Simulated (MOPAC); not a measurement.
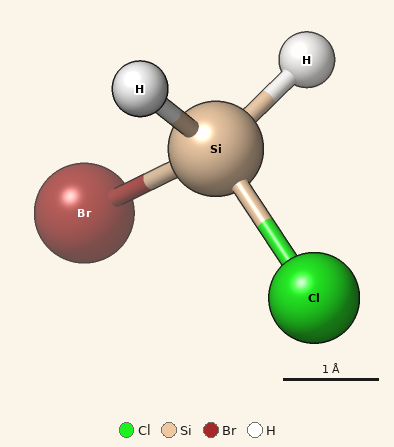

Figure 1. The starting structure (ball-and-stick view, seen at a tilt). Bond lengths as drawn: Br–Si 2.20 Å, Cl–Si 2.03 Å and H–Si 1.47 to 1.50 Å.

# Geometry relaxation, with input and output: SiH2BrCl

The run: geometry relaxation of SiH2BrCl, SMILES Cl[SiH2]Br. Method and program: PM6-D3, closed shell, dispersion D3 (MOPAC 23.2.5).

The atoms were displaced at random from an optimised geometry.

Input file (mol.mop):
```
PM6-D3 BONDS DISP CYCLES=300 GRADIENTS GNORM=0.05 AUX(PRECISION=6) THREADS=1
PM6-D3 optimise
Cl[SiH2]Br
Cl -0.891862 1 -0.546058 1 1.660375 1
Si 0.146831 1 -0.087873 1 -0.021285 1
Br -0.995144 1 1.308063 1 -1.279890 1
H 0.364166 1 -1.324825 1 -0.784863 1
H 1.438879 1 0.570361 1 0.379311 1
```

Machine: 1 thread of Arm Neoverse N1, 98 GiB of memory available, shared host.

Launched with:
```bash
mopac mol.mop
```

The program's output:
```
MOPAC v23.2.5
PM6-D3 CALCULATION RESULTS

 *  PM6-D3     - CORRECT DISPERSION USING D3 METHOD
 *  THREADS=1  - MULTI-THREADING NOT USED
 *  CYCLES=    - DO A MAXIMUM OF 300 STEPS
 *  GNORM      - EXIT WHEN GRADIENT NORM DROPS BELOW 0.050
 *  AUX        - OUTPUT AUXILIARY INFORMATION
 *  GRADIENTS  - ALL GRADIENTS TO BE PRINTED
 *  DISP       - PRINT DISPERSION AND HYDROGEN BOND ENERGIES
 *  BONDS      - FINAL BOND-ORDER MATRIX TO BE PRINTED
PM6-D3 BONDS DISP CYCLES=300 GRADIENTS GNORM=0.05 AUX(PRECISION=6) THREADS=1
 PM6-D3 optimise
 Cl[SiH2]Br
   ATOM   CHEMICAL          X               Y               Z
  NUMBER   SYMBOL      (ANGSTROMS)     (ANGSTROMS)     (ANGSTROMS)

     1      Cl         -0.89186200  *  -0.54605800  *   1.66037500  *
     2      Si          0.14683100  *  -0.08787300  *  -0.02128500  *
     3      Br         -0.99514400  *   1.30806300  *  -1.27989000  *
     4       H          0.36416600  *  -1.32482500  *  -0.78486300  *
     5       H          1.43887900  *   0.57036100  *   0.37931100  *

          CARTESIAN COORDINATES

    NO.       ATOM           X           Y           Z

     1        Cl         -0.8919     -0.5461      1.6604
     2        Si          0.1468     -0.0879     -0.0213
     3        Br         -0.9951      1.3081     -1.2799
     4         H          0.3642     -1.3248     -0.7849
     5         H          1.4389      0.5704      0.3793

           Empirical Formula: H2 Cl Si Br  =     5 atoms

      MOLECULAR POINT GROUP   :   Cs

      RHF CALCULATION, NO. OF DOUBLY OCCUPIED LEVELS = 10

          Geometry optimization using EF

          DIAGONAL MATRIX USED AS START HESSIAN
```

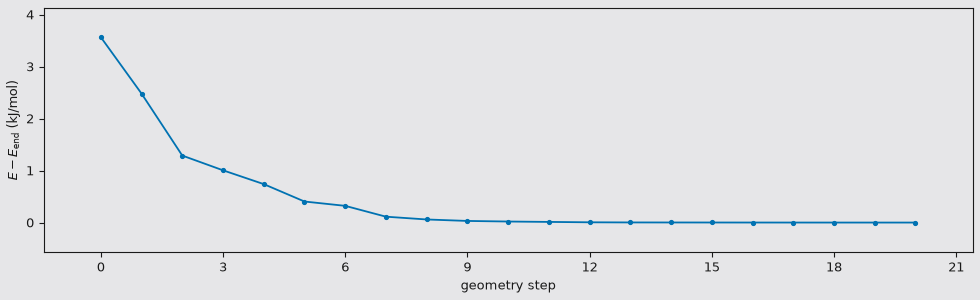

Figure 2. Progress of the relaxation, step by step (steps are counted from 0).

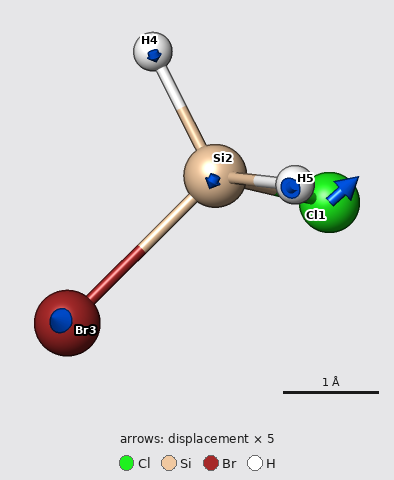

Figure 3. The starting structure with the displacements as blue arrows, magnified 5 times (ball-and-stick view, seen at a tilt). The two geometries are laid on each other by the best rigid fit. The atom that moves furthest after the best rigid fit is Cl1 (0.085 Å). Largest moves by element: Cl 0.085 Å, Br 0.075 Å, H 0.056 Å, Si 0.032 Å. Distances before and after: Si2–H5 1.504 → 1.465 Å, Cl1–Si2 2.029 → 2.059 Å, Si2–Br3 2.199 → 2.190 Å, Si2–H4 1.470 → 1.465 Å. Among the angles that change: Cl1–Si2–Br3 110.6° → 115.9°, Cl1–Si2–H5 108.5° → 106.5°. The energy falls by 3.56 kJ/mol in 20 geometry steps. Largest force component: 0.54 eV/Å at the start, 0.00053 eV/Å at the end. (Atoms are counted from 1 in the order of the input.)

```
 CYCLE:     1 TIME:   0.016 TIME LEFT:  2.00D  GRAD.:    26.075 HEAT: -57.93135
 CYCLE:     2 TIME:   0.000 TIME LEFT:  2.00D  GRAD.:    20.211 HEAT: -58.19070
 CYCLE:     3 TIME:   0.008 TIME LEFT:  2.00D  GRAD.:     9.473 HEAT: -58.47549
 CYCLE:     4 TIME:   0.000 TIME LEFT:  2.00D  GRAD.:     6.086 HEAT: -58.54325
 CYCLE:     5 TIME:   0.008 TIME LEFT:  2.00D  GRAD.:     4.932 HEAT: -58.60665
 CYCLE:     6 TIME:   0.000 TIME LEFT:  2.00D  GRAD.:     4.092 HEAT: -58.68668
 CYCLE:     7 TIME:   0.008 TIME LEFT:  2.00D  GRAD.:     3.898 HEAT: -58.70654
 CYCLE:     8 TIME:   0.000 TIME LEFT:  2.00D  GRAD.:     3.065 HEAT: -58.75639
 CYCLE:     9 TIME:   0.008 TIME LEFT:  2.00D  GRAD.:     1.894 HEAT: -58.76915
 CYCLE:    10 TIME:   0.000 TIME LEFT:  2.00D  GRAD.:     1.370 HEAT: -58.77593
 CYCLE:    11 TIME:   0.008 TIME LEFT:  2.00D  GRAD.:     0.863 HEAT: -58.77861
 CYCLE:    12 TIME:   0.008 TIME LEFT:  2.00D  GRAD.:     0.650 HEAT: -58.78040
 CYCLE:    13 TIME:   0.000 TIME LEFT:  2.00D  GRAD.:     0.490 HEAT: -58.78220
 CYCLE:    14 TIME:   0.008 TIME LEFT:  2.00D  GRAD.:     0.341 HEAT: -58.78282
 CYCLE:    15 TIME:   0.000 TIME LEFT:  2.00D  GRAD.:     0.274 HEAT: -58.78298
 CYCLE:    16 TIME:   0.008 TIME LEFT:  2.00D  GRAD.:     0.234 HEAT: -58.78309
 CYCLE:    17 TIME:   0.000 TIME LEFT:  2.00D  GRAD.:     0.174 HEAT: -58.78324
 CYCLE:    18 TIME:   0.008 TIME LEFT:  2.00D  GRAD.:     0.123 HEAT: -58.78330
 CYCLE:    19 TIME:   0.000 TIME LEFT:  2.00D  GRAD.:     0.106 HEAT: -58.78335
 CYCLE:    20 TIME:   0.008 TIME LEFT:  2.00D  GRAD.:     0.064 HEAT: -58.78336
 CYCLE:    21 TIME:   0.000 TIME LEFT:  2.00D  GRAD.:     0.026 HEAT: -58.78337

     GRADIENT =  0.02638 IS LESS THAN CUTOFF =  0.05000

 -------------------------------------------------------------------------------
 PM6-D3 BONDS DISP CYCLES=300 GRADIENTS GNORM=0.05 AUX(PRECISION=6) THREADS=1
 PM6-D3 optimise
 Cl[SiH2]Br

     GEOMETRY OPTIMISED USING EIGENVECTOR FOLLOWING (EF).
     SCF FIELD WAS ACHIEVED

                              PM6-D3 CALCULATION

          FINAL HEAT OF FORMATION =        -58.78337 KCAL/MOL =    -245.94960 KJ/MOL

          TOTAL ENERGY            =     -13488.50856 KCAL/MOL = ELECTRONIC ENERGY + CORE-CORE REPULSION
          ENERGY OF ATOMS         =      13431.11098 KCAL/MOL
                              SUM =        -57.39758 KCAL/MOL
          DISPERSION ENERGY       =         -1.38578 KCAL/MOL
                              SUM =        -58.78337 KCAL/MOL = FINAL HEAT OF FORMATION

          TOTAL ENERGY            =       -584.91709 EV
          ELECTRONIC ENERGY       =      -1224.99945 EV
          CORE-CORE REPULSION     =        640.08236 EV
          COSMO AREA              =        119.51 SQUARE ANGSTROMS
          COSMO VOLUME            =        109.14 CUBIC ANGSTROMS

          GRADIENT NORM           =          0.02638          =       0.01180 PER ATOM
          IONIZATION POTENTIAL    =         10.733357 EV
          HOMO LUMO ENERGIES (EV) =        -10.733 -0.998
          NO. OF FILLED LEVELS    =         10
          MOLECULAR WEIGHT        =        145.4583         POINT GROUP:  Cs

          MOLECULAR DIMENSIONS (Angstroms)

            Atom       Atom       Distance
           Br     3   Cl     1     3.60241
            H     4    H     5     2.42646
            H     4   Cl     1     1.94620

          SCF CALCULATIONS        =         22

          WALL-CLOCK TIME         =      0.102 SECONDS
          COMPUTATION TIME        =      0.101 SECONDS

       FINAL  POINT  AND  DERIVATIVES

   PARAMETER     ATOM    TYPE            VALUE        GRADIENT
      1          1 Cl    CARTESIAN X    -0.862117     -0.004157  KCAL/ANGSTROM
      2          1 Cl    CARTESIAN Y    -0.597486     -0.000352  KCAL/ANGSTROM
      3          1 Cl    CARTESIAN Z     1.720364     -0.009797  KCAL/ANGSTROM
      4          2 Si    CARTESIAN X     0.101925      0.007804  KCAL/ANGSTROM
      5          2 Si    CARTESIAN Y    -0.063964     -0.010033  KCAL/ANGSTROM
      6          2 Si    CARTESIAN Z    -0.018825     -0.010335  KCAL/ANGSTROM
      7          3 Br    CARTESIAN X    -0.975832      0.004784  KCAL/ANGSTROM
      8          3 Br    CARTESIAN Y     1.325697      0.005047  KCAL/ANGSTROM
      9          3 Br    CARTESIAN Z    -1.323608      0.012321  KCAL/ANGSTROM
     10          4  H    CARTESIAN X     0.331050     -0.004094  KCAL/ANGSTROM
     11          4  H    CARTESIAN Y    -1.303700     -0.001427  KCAL/ANGSTROM
     12          4  H    CARTESIAN Z    -0.765449      0.003538  KCAL/ANGSTROM
     13          5  H    CARTESIAN X     1.360678     -0.004337  KCAL/ANGSTROM
     14          5  H    CARTESIAN Y     0.571036      0.006764  KCAL/ANGSTROM
     15          5  H    CARTESIAN Z     0.380382      0.004274  KCAL/ANGSTROM

   ATOM   CHEMICAL          X               Y               Z
  NUMBER   SYMBOL      (ANGSTROMS)     (ANGSTROMS)     (ANGSTROMS)

     1      Cl         -0.86211707  *  -0.59748645  *   1.72036380  *
     2      Si          0.10192469  *  -0.06396449  *  -0.01882514  *
     3      Br         -0.97583157  *   1.32569681  *  -1.32360788  *
     4       H          0.33104991  *  -1.30369990  *  -0.76544870  *
     5       H          1.36067784  *   0.57103551  *   0.38038176  *

                             CARTESIAN COORDINATES

   1   Cl       -0.862117069    -0.597486451     1.720363803
   2   Si        0.101924685    -0.063964495    -0.018825137
   3   Br       -0.975831568     1.325696814    -1.323607879
   4    H        0.331049910    -1.303699897    -0.765448697
   5    H        1.360677842     0.571035512     0.380381763

           Empirical Formula: H2 Cl Si Br  =     5 atoms

      MOLECULAR POINT GROUP   :   Cs

                  EIGENVALUES
 -28.16913 -26.66790 -19.24169 -13.57021 -13.39359 -12.83414 -11.63596 -11.41249
 -11.17556 -10.73336  -0.99795  -0.73851   0.43031   0.48872   0.72696   0.88864
   1.58844   3.72410   4.10488  88.82858  88.96758  88.99497  89.46445  89.46464
 113.61807 113.66639 113.66950 113.86220 113.86239

              NET ATOMIC CHARGES AND DIPOLE CONTRIBUTIONS

  ATOM NO.   TYPE          CHARGE      No. of ELECS.   s-Pop       p-Pop       d-Pop
    1         Cl          -0.214414        7.2144     1.99399     5.21832     0.00210
    2         Si           0.428964        3.5710     1.16517     1.65366     0.75220
    3         Br          -0.209397        7.2094     1.95591     5.24994     0.00355
    4          H          -0.002580        1.0026     1.00258
    5          H          -0.002573        1.0026     1.00257
 DIPOLE           X         Y         Z       TOTAL
 POINT-CHG.     2.058    -0.841    -0.475     2.274
 HYBRID        -1.068     0.558     0.046     1.206
 SUM            0.991    -0.282    -0.429     1.116

          ATOMIC ORBITAL ELECTRON POPULATIONS

     Atom    s        px        py        pz      x^2-y^2     xz        z^2       yz        xy
    1 Cl   1.99399   1.79528   1.85590   1.56713   0.00012   0.00073   0.00062   0.00046   0.00017
    2 Si   1.16517   0.54813   0.61593   0.48961   0.15454   0.12694   0.13197   0.20373   0.13503
    3 Br   1.95591   1.79660   1.73281   1.72052   0.00053   0.00078   0.00048   0.00098   0.00079
    4  H   1.00258
    5  H   1.00257

          BONDING CONTRIBUTION OF EACH M.O.

  0.3300  0.1223  1.4552  1.5036  1.3083  0.9599  0.4745  1.0274  0.5312  1.0207
 -1.4915 -0.8642 -0.3559 -0.4600 -0.2881 -0.6818 -0.9450 -1.7993 -1.8315 -0.0039
 -0.0013 -0.0010 -0.0002 -0.0000 -0.0057 -0.0018 -0.0018 -0.0000 -0.0002

            (VALENCIES)   BOND ORDERS

     1 Cl     (1.237)     2 Si 1.171     3 Br 0.036     4  H 0.015     5  H 0.015

     2 Si     (4.250)     3 Br 1.172     1 Cl 1.171     4  H 0.954     5  H 0.954

     3 Br     (1.246)     2 Si 1.172     1 Cl 0.036     4  H 0.019     5  H 0.019

     4  H     (1.000)     2 Si 0.954     3 Br 0.019     1 Cl 0.015     5  H 0.012

     5  H     (1.000)     2 Si 0.954     3 Br 0.019     1 Cl 0.015     4  H 0.012

 *                    *
 * JOB ENDED NORMALLY *
 *                    *

 TOTAL JOB TIME:             0.10 SECONDS

 == MOPAC DONE ==
```

Trajectory as extended XYZ (Å, eV, eV/Å), 21 frames, from step=0 to step=20:
```
5
Properties=species:S:1:pos:R:3:forces:R:3 step=0 energy=-2.51214
Cl   -0.8919   -0.5461    1.6604   -0.1136  -0.2134   0.4720
Si    0.1468   -0.0879   -0.0213    0.5183   0.4386  -0.2978
Br   -0.9951    1.3081   -1.2799    0.1139   0.0139  -0.0945
H     0.3642   -1.3248   -0.7849    0.0242   0.0676   0.0797
H     1.4389    0.5704    0.3793   -0.5428  -0.3067  -0.1594
5
Properties=species:S:1:pos:R:3:forces:R:3 step=1 energy=-2.52339
Cl   -0.9033   -0.5655    1.6995    0.3488   0.0599  -0.3608
Si    0.1560   -0.0696   -0.0491   -0.2788  -0.0642   0.6037
Br   -0.9915    1.3115   -1.2891    0.0509   0.0833  -0.1449
H     0.3647   -1.3215   -0.7758    0.0362  -0.0116  -0.0331
H     1.4255    0.5558    0.3671   -0.1570  -0.0673  -0.0649
5
Properties=species:S:1:pos:R:3:forces:R:3 step=2 energy=-2.53574
Cl   -0.8962   -0.5650    1.6891    0.1701  -0.0274  -0.0255
Si    0.1522   -0.0739   -0.0256   -0.2834  -0.0927  -0.0879
Br   -0.9934    1.3147   -1.2939    0.1229  -0.0171  -0.0274
H     0.3637   -1.3228   -0.7796   -0.0062   0.1201   0.0920
H     1.4209    0.5481    0.3516   -0.0034   0.0170   0.0489
5
Properties=species:S:1:pos:R:3:forces:R:3 step=3 energy=-2.53868
Cl   -0.8917   -0.5652    1.6864    0.0983  -0.0530   0.0700
Si    0.1453   -0.0755   -0.0249   -0.1044   0.1120  -0.0327
Br   -0.9922    1.3150   -1.2944    0.1120  -0.0138  -0.0376
H     0.3639   -1.3169   -0.7686    0.0053  -0.0171  -0.0075
H     1.4202    0.5493    0.3572   -0.1113  -0.0281   0.0078
5
Properties=species:S:1:pos:R:3:forces:R:3 step=4 energy=-2.54142
Cl   -0.8870   -0.5703    1.6910    0.0752  -0.0420   0.0677
Si    0.1364   -0.0717   -0.0247   -0.0073   0.0683  -0.0029
Br   -0.9895    1.3161   -1.2984    0.0846   0.0036  -0.0461
H     0.3637   -1.3144   -0.7636   -0.0162  -0.0147  -0.0199
H     1.4154    0.5465    0.3594   -0.1364  -0.0151   0.0011
5
Properties=species:S:1:pos:R:3:forces:R:3 step=5 energy=-2.54489
Cl   -0.8758   -0.5850    1.7065    0.0482  -0.0007   0.0118
Si    0.1179   -0.0646   -0.0219    0.0668  -0.0232   0.0269
Br   -0.9841    1.3217   -1.3118    0.0553  -0.0049  -0.0132
H     0.3619   -1.3075   -0.7550   -0.0605  -0.0174  -0.0405
H     1.3999    0.5402    0.3632   -0.1098   0.0461   0.0151
5
Properties=species:S:1:pos:R:3:forces:R:3 step=6 energy=-2.54576
Cl   -0.8725   -0.5887    1.7111    0.0375   0.0057  -0.0029
Si    0.1134   -0.0639   -0.0206    0.0716  -0.0442   0.0078
Br   -0.9826    1.3234   -1.3159    0.0514  -0.0150   0.0049
H     0.3597   -1.3061   -0.7569   -0.0681  -0.0010  -0.0258
H     1.3933    0.5413    0.3669   -0.0925   0.0545   0.0160
5
Properties=species:S:1:pos:R:3:forces:R:3 step=7 energy=-2.54792
Cl   -0.8626   -0.5973    1.7235    0.0063   0.0023  -0.0377
Si    0.1019   -0.0649   -0.0180    0.0228  -0.0424  -0.0357
Br   -0.9781    1.3279   -1.3262    0.0385  -0.0397   0.0453
H     0.3480   -1.3011   -0.7702   -0.0572   0.0279   0.0251
H     1.3667    0.5531    0.3849   -0.0104   0.0518   0.0029
5
Properties=species:S:1:pos:R:3:forces:R:3 step=8 energy=-2.54847
Cl   -0.8627   -0.5957    1.7218    0.0001  -0.0075  -0.0238
Si    0.1024   -0.0658   -0.0192    0.0155  -0.0163  -0.0165
Br   -0.9777    1.3268   -1.3244    0.0261  -0.0245   0.0264
H     0.3452   -1.3008   -0.7718   -0.0390   0.0111   0.0180
H     1.3637    0.5577    0.3870   -0.0027   0.0371  -0.0041
5
Properties=species:S:1:pos:R:3:forces:R:3 step=9 energy=-2.54876
Cl   -0.8639   -0.5919    1.7169   -0.0059  -0.0258   0.0084
Si    0.1045   -0.0672   -0.0217   -0.0042   0.0291   0.0228
Br   -0.9769    1.3239   -1.3195   -0.0016   0.0121  -0.0208
H     0.3392   -1.3014   -0.7733   -0.0023  -0.0198   0.0027
H     1.3595    0.5679    0.3874    0.0140   0.0045  -0.0131
5
Properties=species:S:1:pos:R:3:forces:R:3 step=10 energy=-2.54888
Cl   -0.8635   -0.5934    1.7185   -0.0030  -0.0188  -0.0003
Si    0.1036   -0.0665   -0.0208   -0.0010   0.0160   0.0104
Br   -0.9769    1.3248   -1.3211    0.0047   0.0015  -0.0080
H     0.3401   -1.3016   -0.7718   -0.0112  -0.0107   0.0056
H     1.3605    0.5661    0.3858    0.0105   0.0120  -0.0076
5
Properties=species:S:1:pos:R:3:forces:R:3 step=11 energy=-2.54896
Cl   -0.8629   -0.5950    1.7197   -0.0014  -0.0120  -0.0049
Si    0.1026   -0.0659   -0.0200    0.0040   0.0071   0.0027
Br   -0.9766    1.3255   -1.3224    0.0049  -0.0039  -0.0014
H     0.3393   -1.3021   -0.7699   -0.0149  -0.0044   0.0059
H     1.3605    0.5666    0.3837    0.0074   0.0131  -0.0024
5
Properties=species:S:1:pos:R:3:forces:R:3 step=12 energy=-2.54904
Cl   -0.8624   -0.5967    1.7207    0.0010  -0.0039  -0.0068
Si    0.1016   -0.0651   -0.0193    0.0075   0.0014  -0.0021
Br   -0.9760    1.3260   -1.3234    0.0013  -0.0065   0.0012
H     0.3368   -1.3034   -0.7669   -0.0134   0.0016   0.0042
H     1.3601    0.5693    0.3803    0.0036   0.0075   0.0036
5
Properties=species:S:1:pos:R:3:forces:R:3 step=13 energy=-2.54906
Cl   -0.8623   -0.5972    1.7207    0.0019  -0.0014  -0.0046
Si    0.1015   -0.0648   -0.0192    0.0065   0.0030  -0.0007
Br   -0.9758    1.3260   -1.3234   -0.0021  -0.0050  -0.0013
H     0.3347   -1.3042   -0.7654   -0.0084   0.0026   0.0017
H     1.3597    0.5716    0.3787    0.0021   0.0008   0.0049
5
Properties=species:S:1:pos:R:3:forces:R:3 step=14 energy=-2.54907
Cl   -0.8623   -0.5972    1.7205    0.0015  -0.0014  -0.0024
Si    0.1016   -0.0647   -0.0193    0.0046   0.0049   0.0014
Br   -0.9757    1.3259   -1.3233   -0.0030  -0.0035  -0.0032
H     0.3337   -1.3045   -0.7651   -0.0051   0.0020   0.0004
H     1.3596    0.5724    0.3788    0.0021  -0.0020   0.0038
5
Properties=species:S:1:pos:R:3:forces:R:3 step=15 energy=-2.54908
Cl   -0.8623   -0.5971    1.7202    0.0008  -0.0017  -0.0005
Si    0.1018   -0.0647   -0.0193    0.0025   0.0054   0.0027
Br   -0.9758    1.3258   -1.3232   -0.0026  -0.0025  -0.0038
H     0.3330   -1.3046   -0.7650   -0.0028   0.0016  -0.0005
H     1.3597    0.5725    0.3793    0.0022  -0.0028   0.0021
5
Properties=species:S:1:pos:R:3:forces:R:3 step=16 energy=-2.54908
Cl   -0.8622   -0.5972    1.7201   -0.0008  -0.0015   0.0022
Si    0.1021   -0.0644   -0.0192   -0.0011   0.0034   0.0033
Br   -0.9759    1.3257   -1.3233   -0.0005  -0.0016  -0.0028
H     0.3316   -1.3046   -0.7648    0.0004   0.0017  -0.0016
H     1.3601    0.5718    0.3805    0.0020  -0.0021  -0.0011
5
Properties=species:S:1:pos:R:3:forces:R:3 step=17 energy=-2.54908
Cl   -0.8621   -0.5973    1.7202   -0.0009  -0.0008   0.0017
Si    0.1020   -0.0642   -0.0190   -0.0012   0.0015   0.0021
Br   -0.9759    1.3258   -1.3235    0.0004  -0.0019  -0.0014
H     0.3315   -1.3044   -0.7648    0.0001   0.0020  -0.0013
H     1.3603    0.5714    0.3806    0.0016  -0.0008  -0.0011
5
Properties=species:S:1:pos:R:3:forces:R:3 step=18 energy=-2.54909
Cl   -0.8620   -0.5977    1.7206   -0.0003   0.0006  -0.0001
Si    0.1018   -0.0639   -0.0187    0.0000  -0.0020  -0.0010
Br   -0.9759    1.3258   -1.3238    0.0012  -0.0021   0.0014
H     0.3312   -1.3038   -0.7651   -0.0012   0.0019  -0.0001
H     1.3607    0.5706    0.3806    0.0004   0.0016  -0.0002
5
Properties=species:S:1:pos:R:3:forces:R:3 step=19 energy=-2.54909
Cl   -0.8620   -0.5976    1.7205   -0.0003   0.0004   0.0002
Si    0.1018   -0.0639   -0.0188   -0.0001  -0.0010  -0.0003
Br   -0.9758    1.3258   -1.3237    0.0006  -0.0015   0.0006
H     0.3312   -1.3039   -0.7652   -0.0007   0.0014  -0.0003
H     1.3606    0.5708    0.3805    0.0005   0.0008  -0.0003
5
Properties=species:S:1:pos:R:3:forces:R:3 step=20 energy=-2.54909
Cl   -0.8621   -0.5975    1.7204    0.0002   0.0000   0.0004
Si    0.1019   -0.0640   -0.0188   -0.0003   0.0004   0.0004
Br   -0.9758    1.3257   -1.3236   -0.0002  -0.0002  -0.0005
H     0.3311   -1.3037   -0.7654    0.0002   0.0001  -0.0002
H     1.3607    0.5710    0.3804    0.0002  -0.0003  -0.0002
```

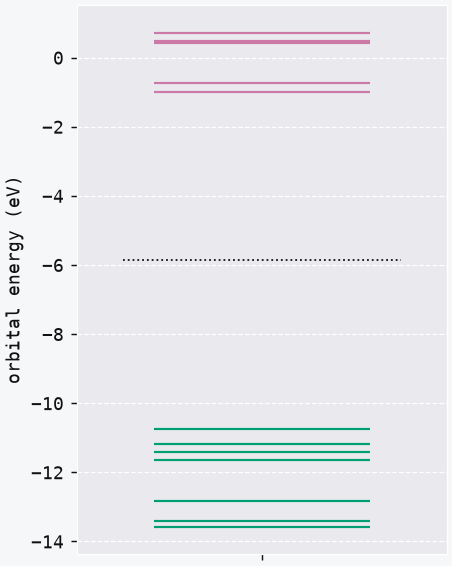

Figure 4. Orbital energies near the frontier; the dotted line parts filled from empty levels, and levels within 0.02 eV of each other stand side by side. Highest filled −10.73 eV, lowest empty −1.00 eV, 9.73 eV apart.

Results in brief:

| quantity | value |
| --- | --- |
| outcome | converged |
| total energy | −21.495307 hartree |
| dispersion energy | −0.002208 hartree |
| heat of formation | −58.78 kcal/mol |
| basis functions | 29 |
| largest force | 0.001 eV/Å |
| HOMO | −10.73 eV |
| LUMO | −1.00 eV |
| dipole moment | 1.12 D |
| peak memory | 0.072 GiB |

Remarks:

MOPAC's energies along a path are heats of formation.
